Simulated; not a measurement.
# CuAgS2: a trial structure relaxed

The task: take a trial cell of CuAgS2 to zero force and stress.

Program: an electronic-structure code. Level of theory: DFT PBE, scalar-relativistic, plane waves, PAW. These are calculated values, not measurements.

1 further run of the same task is left out (it didn't finish).

## 1. Starting point

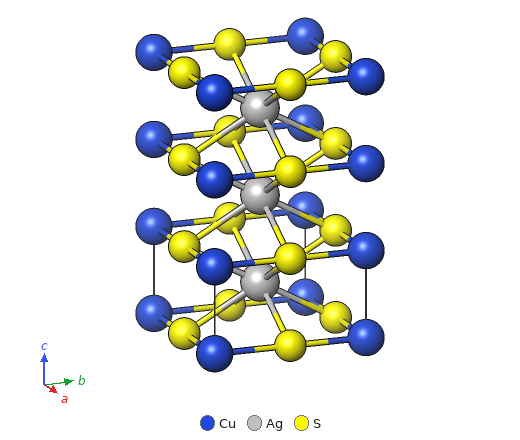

The starting structure, seen slightly off an axis (copper blue, silver light grey, sulfur yellow). 1×1×3 cells are drawn. Atoms on the faces are drawn again on the opposite ones.

Coordinates:

```
Cu Ag S
1.0
     4.91885    0.00000    0.00000
     0.00000    4.91885    0.00000
     0.00000    0.00000    2.72158
Cu Ag S
1 1 2
Direct
  0.00000 0.00000 0.00000
  0.50000 0.50000 0.50000
  0.50000 0.00000 0.00000
  0.00000 0.50000 0.00000
```

Recipe of the guess: perovskite family, infinite layers (P4/mmm, No. 123). Lengths come from tabulated atomic sizes and are only a guess.

## 2. A first look at the guess

The input, input.yaml:

```yaml
crystal:
  lattice:
    - [4.91885048, 0.0, 0.0]
    - [0.0, 4.91885048, 0.0]
    - [0.0, 0.0, 2.72157522]
  atoms:
    - { symbol: Cu, position: [0.0, 0.0, 0.0], spin: 1.0 }
    - { symbol: Ag, position: [0.5, 0.5, 0.5] }
    - { symbol: S, position: [0.5, 0.0, 0.0] }
    - { symbol: S, position: [0.0, 0.5, 0.0] }
basis:
  ecutwfc: 420
kpoints:
  mp_grid: { grid: [4, 4, 6] }
hamiltonian:
  xc: pbe
scf:
  occupations: { method: gaussian, width: 0.1 }
  lower_state_search: "off"
output:
  forces: true
  stress: true
  eigenvalues: true
  populations: true
magnetization:
  spin_polarized: true
```

Command:

```bash
$ dft run input.yaml --threads 1 --pin off --max-ram 2560MiB --backend cpu --events-out ev --progress --plain --runs-dir out
```

The log of the run, cut to the lines that bear on the results:

```text
[...]
SCF converged after 21 iterations
Magnetization: -0.0000 μB (25.0000 up, 25.0000 down)
Absolute magnetization: 0.0000 μB (∫|ρ↑−ρ↓|, with the PAW one-centre terms)
Spin contamination: 0.0000 ħ² per cell (⟨S²⟩ above its minimum at these occupations)
Per-site moments (μB) at R_I (Å): [(-9.900431322841072e-7, 1.0145129115), (-5.506538742354209e-7, 1.12264977825), (-2.6058908570328794e-6, 1.0145129115), (-2.6058908568608034e-6, 1.0145129115)]
Free energy (F): -16018.726892 eV
[...]
E sigma→0 (E₀):  -16018.717145 eV
Entropy (-TS):   -0.019492 eV (-4.873 meV/atom)
Fermi energy:    11.551728 eV
[...]
--- Forces (eV/Å), atoms counted from 1 ---
  atom   1  Cu    -0.00000000     0.00000000     0.00000000
  atom   2  Ag     0.00000000     0.00000000     0.00000000
  atom   3  S      0.00000000    -0.00000000     0.00000000
  atom   4  S      0.00000000    -0.00000000     0.00000000
[...]
--- Stress (GPa, compression-positive) ---
       -2.216272       0.000000       0.000000
        0.000000      -2.216272       0.000000
        0.000000       0.000000       7.735072
  P = ⅓ Tr σ = 1.1008 GPa (11.008 kbar)
--- Band table (eV; the first three rows and the last of 48) ---
[...]
--- Löwdin populations: 4 sites ---
  site symbol       q [e]    m [muB]
     0     Cu     18.4398    -0.0000
     1     Ag     18.3905    -0.0000
     2      S      6.4499    -0.0000
     3      S      6.4499    -0.0000
  spilling = 0.005397 (of n_electrons = 50.000000)
```

It took 27 s on 1 thread of Intel Xeon at 2.50GHz (Skylake/Cascade Lake), shared host; peak memory 0.42 GiB.

By site:

```csv
atom,Löwdin electrons
Cu1,18.44
Ag2,18.39
S3,6.45
S4,6.45
```

The Löwdin counts miss 0.27 of the 50 electrons, which the atomic orbitals do not span, so they are no charges.

Read-out: pressure 1.1 GPa, largest force 0.00 eV/Å, gap on this mesh none (metal). The coarse relaxation is skipped.

## 3. Final relaxation

The input, input.yaml:

```yaml
crystal:
  lattice:
    - [4.91885048, 0.0, 0.0]
    - [0.0, 4.91885048, 0.0]
    - [0.0, 0.0, 2.72157522]
  atoms:
    - { symbol: Cu, position: [0.0, 0.0, 0.0] }
    - { symbol: Ag, position: [0.5, 0.5, 0.5] }
    - { symbol: S, position: [0.5, 0.0, 0.0] }
    - { symbol: S, position: [0.0, 0.5, 0.0] }
basis:
  ecutwfc: 420
kpoints:
  mp_grid: { grid: [10, 10, 16] }
hamiltonian:
  xc: pbe
scf:
  occupations: { method: gaussian, width: 0.1 }
output:
  forces: true
  stress: true
  eigenvalues: true
  write_density: true
  write_potential: true
  elf: true
  volumetric_format: npy
relax:
  adjacent_minimum: "off"
  f_tol: 0.01
  max_steps: 80
  cell: { stress_tol: 0.05 }
```

Command:

```bash
$ dft run input.yaml --threads 1 --pin off --max-ram 2560MiB --backend cpu --events-out ev --progress --plain --runs-dir out
```

The log of the run:

```text
Warning: RAYON_NUM_THREADS=1 ignored (pool sized by the plan → 1); use --threads N
Engine: dft, x86_64-unknown-linux-gnu
Pseudopotentials: kind: paw
Pseudopotential: Cu, paw, valence charge 19, recommended cutoff 420 eV (normal), Cu.paw
Pseudopotential: Ag, paw, valence charge 19, recommended cutoff 420 eV (normal), Ag.paw
Pseudopotential: S, paw, valence charge 6, recommended cutoff 420 eV (normal), S.paw
Functional definition: PBE
  parameter kappa = 0.804
  parameter beta = 0.06672455060314922
  exchange = pbe_x(kappa = kappa, mu = beta*pi^2/3)
  correlation = pbe_c(beta = beta)
Crystal: 4 atoms, lattice volume = 65.849 Å³
Basis set: ecut = 420 eV, 1293 PW (Γ), exchange–correlation on 72×72×40 points (8 copies of the dense FFT grid, shifted against one another)
Bands: 30, of which v1, the nominal top of the filled ones, is band 25 counted from 1 (24 counted from 0)
Symmetry: 16 space group operations
Space group: P4/mmm (ITA 123), of the structure as read, at distance tolerance 4.0e-5 Å
k-points: 189 of 1600
Non-local potential: Cu, projectors of the file, l = 0: 3, l = 1: 2, l = 2: 3, l = 3: 1
Non-local potential: Ag, projectors of the file, l = 0: 3, l = 1: 2, l = 2: 2, l = 3: 1
Non-local potential: S, projectors of the file, l = 0: 2, l = 1: 2, l = 2: 2
PAW form: soft (Blöchl's): semilocal exchange-correlation on the pseudo side does not see the compensation charge
PAW one-centre angular grid: Cu, 590 points (default); XC on 64 Gauss nodes
PAW one-centre angular grid: Ag, 590 points (default); XC on 64 Gauss nodes
PAW one-centre angular grid: S, 110 points (default); XC on 64 Gauss nodes
Initial density: superposition of atomic densities (neutral atoms: chi_scale 0, normalization atom), corrected by the library's trained network
Initial wavefunctions: pseudopotential atomic-orbital guess
Functional: x = pbe(κ = 0.804, μ = 0.2195149727645171), c = pbe(β = 0.06672455060314922)
SCF iter   1: F=—  HF=-16018.904023 eV  |F-HF|=—  |Δ(HF+E_count)|=         —  Δρ=3.78e-3  dr2=1.27e-2  ethr=1.77e-3  ⟨swp⟩=5.4  Hψ=21820  notcnv=0
preconditioner: auto → Kerker (q_TF=auto, 2.606 Å⁻¹)  [metal: Δε(μ)=0.004 eV  Ē_g=8.486 eV  σ=0.100 eV  W_gap=0.02  n_scr=14 (ndim 8)  ℏωp=26.7 eV  f_vac=0.000  D(μ)=1.80/eV (n_scr^D=8)]
SCF iter   2: F=—  HF=-16018.902598 eV  |F-HF|=—  |Δ(HF+E_count)|=   1.42e-3  Δρ=2.05e-3  dr2=5.05e-3  ethr=2.54e-5  ⟨swp⟩=2.1  Hψ=9049  notcnv=0
SCF iter   3: F=—  HF=-16018.901420 eV  |F-HF|=—  |Δ(HF+E_count)|=   1.18e-3  Δρ=5.74e-4  dr2=7.84e-4  ethr=1.01e-5  ⟨swp⟩=2.3  Hψ=9043  notcnv=0
SCF iter   4: F=—  HF=-16018.901274 eV  |F-HF|=—  |Δ(HF+E_count)|=   1.46e-4  Δρ=2.94e-4  dr2=8.81e-5  ethr=1.57e-6  ⟨swp⟩=1.2  Hψ=5867  notcnv=0
SCF iter   5: F=—  HF=-16018.901479 eV  |F-HF|=—  |Δ(HF+E_count)|=   2.05e-4  Δρ=2.28e-4  dr2=2.54e-5  ethr=1.76e-7  ⟨swp⟩=2.3  Hψ=9005  notcnv=0
SCF iter   6: F=—  HF=-16018.901474 eV  |F-HF|=—  |Δ(HF+E_count)|=   5.45e-6  Δρ=4.89e-5  dr2=1.36e-6  ethr=5.08e-8  ⟨swp⟩=2.0  Hψ=9238  notcnv=0
SCF iter   7: F=—  HF=-16018.901473 eV  |F-HF|=—  |Δ(HF+E_count)|=   1.85e-7  Δρ=1.31e-5  dr2=1.53e-7  ethr=2.71e-9  ⟨swp⟩=2.2  Hψ=7610  notcnv=0
SCF iter   8: F=-16018.901473 eV  HF=-16018.901473 eV  |F-HF|=1.40e-8  |Δ(HF+E_count)|=   1.10e-8  Δρ=4.85e-6  dr2=1.27e-8  ethr=2.00e-10  ⟨swp⟩=8.7  Hψ=33942  notcnv=0
SCF 1 converged in 8 iterations: F = -16018.901473 eV  dr2 = 1.27e-8
relax step   1: F+E_penalty+E_count = -16018.90147340 eV  Δ(F+E_penalty+E_count) = +0.000e0 eV  max|allowed force component| = 7.435e-29 eV/Å  Δτ_max = 0.0000 Å  P = +0.682 GPa  Ω = 65.849 Å³  (8 SCF iters, dr2 threshold 1.00e-7 eV, accepted)
[... from here on, the SCF cycles and remarks between the steps are left out ...]
relax step   2: F+E_penalty+E_count = -16018.93930643 eV  Δ(F+E_penalty+E_count) = -3.783e-2 eV  max|allowed force component| = 9.466e-30 eV/Å  Δτ_max = 0.0000 Å  P = -0.390 GPa  Ω = 66.736 Å³  energy of the carried Pulay correction = -2.312e-4 eV  (6 SCF iters, dr2 threshold 4.00e-7 eV, accepted)
relax step   3: F+E_penalty+E_count = -16018.96178202 eV  Δ(F+E_penalty+E_count) = -2.248e-2 eV  max|allowed force component| = 2.761e-29 eV/Å  Δτ_max = 0.0000 Å  P = +2.194 GPa  Ω = 65.364 Å³  energy of the carried Pulay correction = +2.495e-4 eV  (8 SCF iters, dr2 threshold 4.00e-7 eV, accepted)
relax step   4: F+E_penalty+E_count = -16018.97437440 eV  Δ(F+E_penalty+E_count) = -1.259e-2 eV  max|allowed force component| = 1.877e-28 eV/Å  Δτ_max = 0.0000 Å  P = +0.467 GPa  Ω = 66.752 Å³  energy of the carried Pulay correction = -1.550e-4 eV  (7 SCF iters, dr2 threshold 4.00e-7 eV, accepted)
relax step   5: F+E_penalty+E_count = -16018.98019478 eV  Δ(F+E_penalty+E_count) = -5.820e-3 eV  max|allowed force component| = 1.243e-28 eV/Å  Δτ_max = 0.0000 Å  P = -0.095 GPa  Ω = 67.542 Å³  energy of the carried Pulay correction = -3.587e-4 eV  (6 SCF iters, dr2 threshold 4.00e-7 eV, accepted)
relax step   6: F+E_penalty+E_count = -16018.99532334 eV  Δ(F+E_penalty+E_count) = -1.513e-2 eV  max|allowed force component| = 1.874e-30 eV/Å  Δτ_max = 0.0000 Å  P = -0.358 GPa  Ω = 68.645 Å³  energy of the carried Pulay correction = -6.001e-4 eV  (8 SCF iters, dr2 threshold 4.00e-7 eV, accepted)
relax step   7: F+E_penalty+E_count = -16018.99195615 eV  Δ(F+E_penalty+E_count) = +3.367e-3 eV  max|allowed force component| = 9.565e-30 eV/Å  Δτ_max = 0.0000 Å  P = -0.023 GPa  Ω = 69.220 Å³  energy of the carried Pulay correction = -6.805e-4 eV  (7 SCF iters, dr2 threshold 4.00e-7 eV, rejected (line search))
relax step   8: F+E_penalty+E_count = -16018.99876714 eV  Δ(F+E_penalty+E_count) = -3.444e-3 eV  max|allowed force component| = 1.006e-29 eV/Å  Δτ_max = 0.0000 Å  P = +0.017 GPa  Ω = 68.640 Å³  energy of the carried Pulay correction = -5.715e-4 eV  (11 SCF iters, accepted)
relax step   9: F+E_penalty+E_count = -16018.99910357 eV  Δ(F+E_penalty+E_count) = -3.364e-4 eV  max|allowed force component| = 4.057e-28 eV/Å  Δτ_max = 0.0000 Å  P = +0.010 GPa  Ω = 68.746 Å³  energy of the carried Pulay correction = -5.923e-4 eV  (6 SCF iters, dr2 threshold 1.10e-7 eV, accepted)
relax step  10: F+E_penalty+E_count = -16019.01375735 eV  Δ(F+E_penalty+E_count) = -1.465e-2 eV  max|allowed force component| = 4.252e-28 eV/Å  Δτ_max = 0.0000 Å  P = +0.443 GPa  Ω = 68.746 Å³  stress off target by 1.23e0 GPa  SCF on the basis re-selected at this cell (its energy is not comparable with the rows above)  (10 SCF iters)
relax step  11: F+E_penalty+E_count = -16019.02366488 eV  Δ(F+E_penalty+E_count) = -9.908e-3 eV  max|allowed force component| = 1.514e-28 eV/Å  Δτ_max = 0.0000 Å  P = +0.199 GPa  Ω = 69.607 Å³  energy of the carried Pulay correction = -2.015e-4 eV  (6 SCF iters, dr2 threshold 4.00e-7 eV, accepted)
relax step  12: F+E_penalty+E_count = -16019.02892797 eV  Δ(F+E_penalty+E_count) = -5.263e-3 eV  max|allowed force component| = 6.680e-29 eV/Å  Δτ_max = 0.0000 Å  P = +0.584 GPa  Ω = 70.683 Å³  energy of the carried Pulay correction = -4.404e-4 eV  (7 SCF iters, dr2 threshold 4.00e-7 eV, accepted)
relax step  13: F+E_penalty+E_count = -16019.02828831 eV  Δ(F+E_penalty+E_count) = +6.397e-4 eV  max|allowed force component| = 4.930e-29 eV/Å  Δτ_max = 0.0000 Å  P = -0.679 GPa  Ω = 71.700 Å³  energy of the carried Pulay correction = -8.161e-4 eV  (6 SCF iters, dr2 threshold 4.00e-7 eV, rejected (line search))
relax step  14: F+E_penalty+E_count = -16019.02984128 eV  Δ(F+E_penalty+E_count) = -9.133e-4 eV  max|allowed force component| = 1.006e-29 eV/Å  Δτ_max = 0.0000 Å  P = +0.028 GPa  Ω = 71.065 Å³  energy of the carried Pulay correction = -5.827e-4 eV  (10 SCF iters, accepted)
relax step  15: F+E_penalty+E_count = -16019.02991126 eV  Δ(F+E_penalty+E_count) = -6.998e-5 eV  max|allowed force component| = 5.676e-28 eV/Å  Δτ_max = 0.0000 Å  P = -0.002 GPa  Ω = 70.988 Å³  energy of the carried Pulay correction = -5.636e-4 eV  (6 SCF iters, dr2 threshold 9.34e-9 eV, accepted)
relax step  16: F+E_penalty+E_count = -16019.03041582 eV  Δ(F+E_penalty+E_count) = -5.046e-4 eV  max|allowed force component| = 7.100e-30 eV/Å  Δτ_max = 0.0000 Å  P = -0.006 GPa  Ω = 70.988 Å³  stress off target by 9.90e-3 GPa  SCF on the basis re-selected at this cell (its energy is not comparable with the rows above)  (8 SCF iters)
basis re-selected at this cell: Δ(F+E_penalty+E_count) = -5.046e-4 eV, ΔP = -0.004 GPa vs the last step (what re-selecting the basis moved, of the pressure what is left beyond the Pulay correction that the steps carried, after the strain that the cell walked since its last selection, with what the two solves' SCF thresholds leave and, on support functions, any second-order correction that the steps lacked; it is no measure of the basis error at this ecutwfc). This SCF's stress stands 9.90e-3 GPa from its target on what of the cell is left free (relax.cell.stress_tol is 5.00e-2 GPa) and its largest allowed force component is 7.10e-30 eV/Å (relax.f_tol is 1.00e-2 eV/Å): within both
SCF converged after 8 iterations
Free energy (F): -16019.030416 eV
Harris-Foulkes:  -16019.030416 eV  (|F-HF|=7.28e-12)
Internal energy: -16019.014642 eV  (E = F + TS)
E sigma→0 (E₀):  -16019.022529 eV
Entropy (-TS):   -0.015774 eV (-3.944 meV/atom)
Fermi energy:    10.097451 eV
--- Per-component energies (eV) ---
  E_band       = -796.748033
  E_kinetic    = 1036.360984
  E_local      = -8410.021446  (includes V_loc(G=0)·N_el)
  E_nonlocal   = 533.882872
  E_hartree    = 3722.016443
  E_xc         = -464.992373
  E_vxc        = -520.488983  (∫ρ·V_xc dr)
  E_paw        = -6769.729643  (= ΣΔE_a)
  E_vpaw       = -880.515115  (= ΣTr[D̂ρ^β])
  E_aug_tail   = 0.000572  (compensation charges beyond the density's cutoff)
  E_ewald      = -5666.532050
  E_smearing   = -0.015774  (= −TS)
  E_closure    = -0.000000  (closes the sum)
  Σ components = -16019.030416   (vs F -16019.030416, Δ=0.00e0)
--- Forces (eV/Å), atoms counted from 1 ---
  atom   1  Cu     0.00000000     0.00000000     0.00000000
  atom   2  Ag     0.00000000     0.00000000     0.00000000
  atom   3  S     -0.00000000     0.00000000     0.00000000
  atom   4  S      0.00000000     0.00000000     0.00000000
  max |Σ_I F_I| component: 9.47e-30 eV/Å
--- Stress (GPa, compression-positive) ---
       -0.009900       0.000000       0.000000
        0.000000      -0.009900       0.000000
        0.000000       0.000000       0.003090
  P = ⅓ Tr σ = -0.0056 GPa (-0.056 kbar)
--- Band table (eV; the first three rows and the last of 189) ---
  k-point 0: bands = ["-102.4129", "-81.1666", "-59.8890", "-59.8890", "-59.6135", "-44.6902", "-44.6450", "-44.6450", "-3.9362", "-2.0953", "5.2746", "5.2746", "5.8232", "6.2906", "6.5340", "6.5340", "6.6129", "7.2950", "7.3551", "7.6226", "7.6226", "7.8715", "8.7765", "8.7765", "8.8127", "10.1661", "10.6304", "12.0744", "17.4608", "17.7812"]
[... 3 lines left out ...]
--- Relaxed structure (14 steps of the walk, 12 accepted, 2 SCFs on fresh bases) ---
  F+E_penalty+E_count = -16019.03041582 eV   max|allowed force component| = 7.100e-30 eV/Å   (the final SCF, on the basis selected at the relaxed cell)
  cell:  # Å, volume = 70.9884 Å³
    - [4.597650026749668, 0.0, 0.0]
    - [0.0, 4.597650026749668, 0.0]
    - [0.0, 0.0, 3.3582686954819065]
  atoms:
    - { symbol: Cu, position: [5.378964217244463e-35, 9.827947682924196e-36, 0.0] }
    - { symbol: Ag, position: [0.49999999999999994, 0.49999999999999994, 0.4999999999999999] }
    - { symbol: S, position: [0.49999999999999994, 2.0811351342673646e-35, 0.0] }
    - { symbol: S, position: [3.662150207417656e-35, 0.49999999999999994, 0.0] }
```

Run time: 14 min. Hardware: 1 thread of Intel Xeon at 2.50GHz (Skylake/Cascade Lake), shared host; peak memory 0.61 GiB.

Step by step:

```csv
step,E - E(step 1) (eV/cell),largest force component (eV/Å),pressure (GPa),volume (Å³)
1,0.0000,0.0000,0.68,65.85
2,-0.0378,0.0000,-0.39,66.74
3,-0.0603,0.0000,2.19,65.36
4,-0.0729,0.0000,0.47,66.75
5,-0.0787,0.0000,-0.09,67.54
6,-0.0938,0.0000,-0.36,68.64
7,-0.0905,0.0000,-0.02,69.22
8,-0.0973,0.0000,0.02,68.64
9,-0.0976,0.0000,0.01,68.75
10,-0.1123,0.0000,0.44,68.75
11,-0.1222,0.0000,0.20,69.61
12,-0.1275,0.0000,0.58,70.68
13,-0.1268,0.0000,-0.68,71.70
14,-0.1284,0.0000,0.03,71.07
15,-0.1284,0.0000,0.00,70.99
16,-0.1289,0.0000,-0.01,70.99
```

Step 1 is the start. Steps 10, 16 each repeat the geometry before them on a plane-wave basis chosen anew, so the energy can jump there without any move. Steps 7, 13 were tried and not accepted.

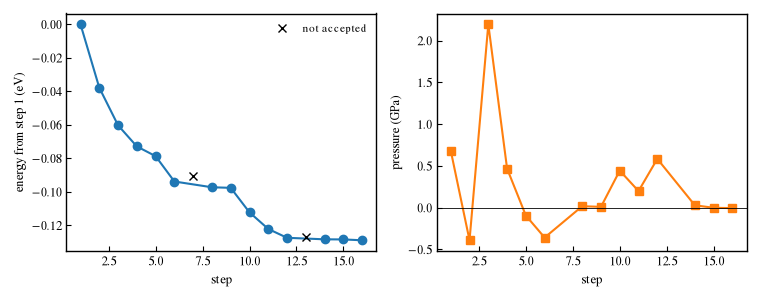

Energy and pressure along the relaxation.

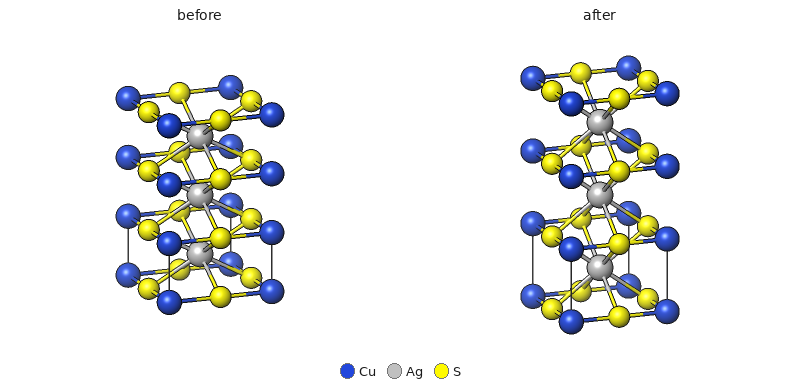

The structure before (left) and after (right) the relaxation, drawn at the same scale.

|  | before | after | change |
| --- | --- | --- | --- |
| a (Å) | 4.919 | 4.598 | -6.5 % |
| b (Å) | 4.919 | 4.598 | -6.5 % |
| c (Å) | 2.722 | 3.358 | +23.4 % |
| volume (Å³/atom) | 16.46 | 17.75 | +7.8 % |
| shortest distance (Å) | 2.459 | 2.299 | -6.5 % |
| space group (0.01 Å) | P4/mmm | P4/mmm | same |

Forces and stress were held to the start's 16 operations: a distortion of lower symmetry was not tested.

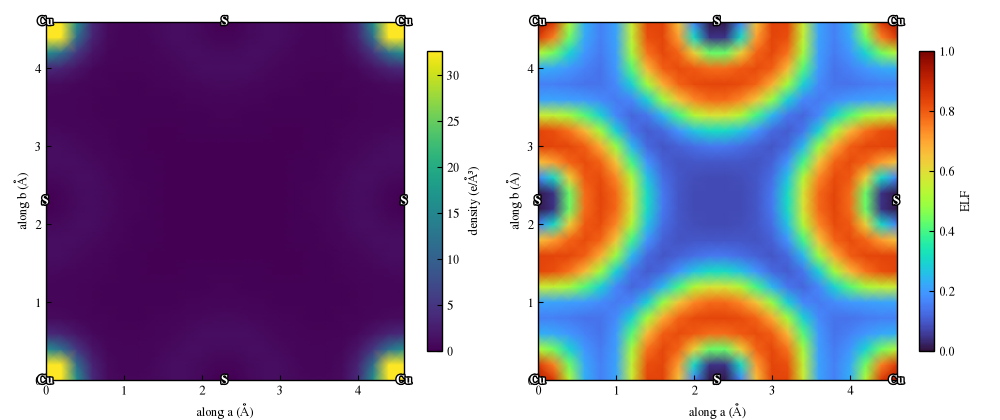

Density (left) and ELF (right) in a lattice plane of the grid's cell (edges 4.60 and 4.60 Å, at 0.000 of the third edge), which holds Cu and S. Only atoms in the plane are labelled; the density scale stops at 32.62 e/Å³. Both are smooth fields of the valence electrons: close to the nuclei they are not physical.

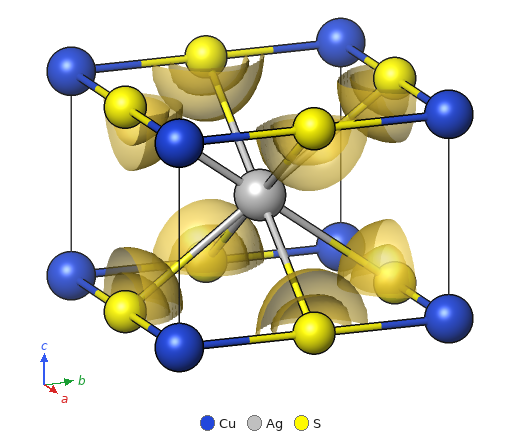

Surface of ELF = 0.81, drawn in one cell.

Maxima of ELF outside the ion cores: 0.87 in the shell around S, 0.8 Å from S.

[end of part 1 of 2]
